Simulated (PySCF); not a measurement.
C3H5NO (SMILES C[C@H](O)C#N)

```xyz
10

C    -1.0625   -0.2711   -0.1227
C     0.3329   -0.0365    0.4417
O     0.5400    1.2784    0.8690
C     1.3649   -0.4527   -0.5330
N     2.1658   -0.7432   -1.3158
H    -1.2172    0.3260   -1.0349
H    -1.8072    0.0294    0.6274
H    -1.2175   -1.3290   -0.3792
H     0.4737   -0.6668    1.3354
H     0.4270    1.8657    0.1121
```

Geometry: PBE0-D3(BJ)/def2-SVP.

Theory: PBE0/pcSseg-1, SCF density, gas phase, non-relativistic in PySCF.

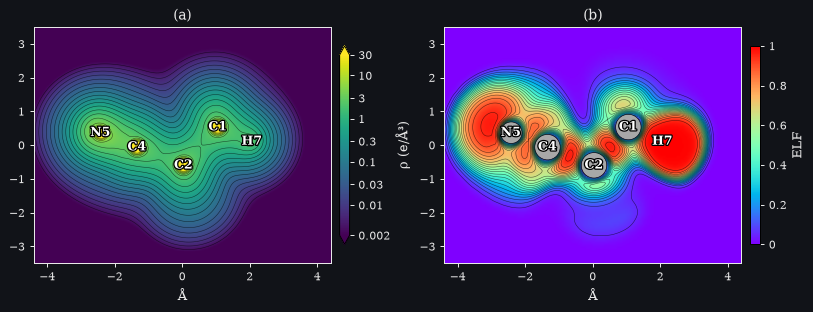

Figure 1. (a) electron density; (b) electron localisation function on the plane of atoms C1, C2 and C4. Grey discs cover the atomic cores in the ELF map.

Question: Interpret the plot.

Answer: The plane passes through C, N and H nuclei.
C–N (1.16 Å): ρ is about 3.5 e/Å³ halfway; the ELF peaks at about 0.85 between the atoms; a multiple bond.
C–C (1.48 Å): ρ at the midpoint is about 1.8 e/Å³; the ELF peaks at about 0.95 between the atoms; a covalent bond.
C–C (1.52 Å): ρ at the midpoint is about 1.7 e/Å³; the ELF peaks at about 0.95 between the atoms; a covalent bond.
C–H (1.10 Å): ρ at the midpoint is about 1.9 e/Å³; the ELF climbs to about 1 towards the hydrogen, as it does in any bond to H; a covalent bond by its length.
The ELF also peaks beside N5, away from the bonds: lone-pair regions.

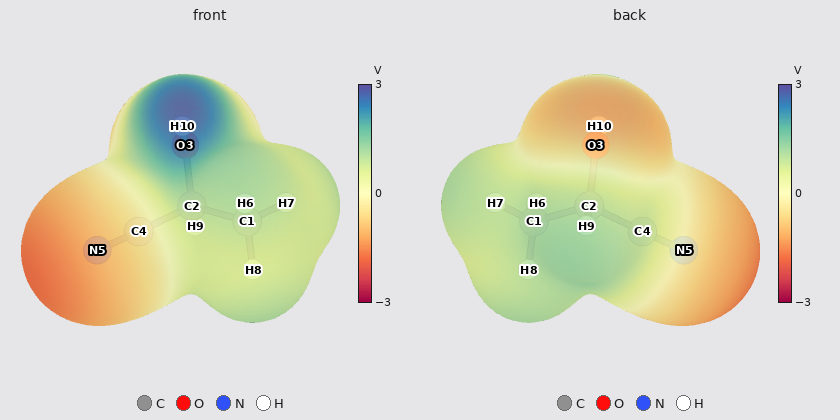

Figure 2. The electrostatic potential painted on the density surface at 0.002 e/bohr³, seen from the front and from behind; the colour scale runs from red (negative) to blue (positive).

Question: Where is the surface potential most negative and most positive?

Answer: The most negative region (about −1.8 V, or −42 kcal/mol for a unit charge) lies over N5, the most positive (about +2.7 V, or +62 kcal/mol for a unit charge) over H10. N5 is a likely acceptor of a hydrogen bond.

The PBE0/pcSseg-1 NMR shielding run behind this (10 atoms in its input) took 9.8 s on one thread of Arm Neoverse V1, with a peak memory of 0.52 GiB. The host was shared, so the time is rough.
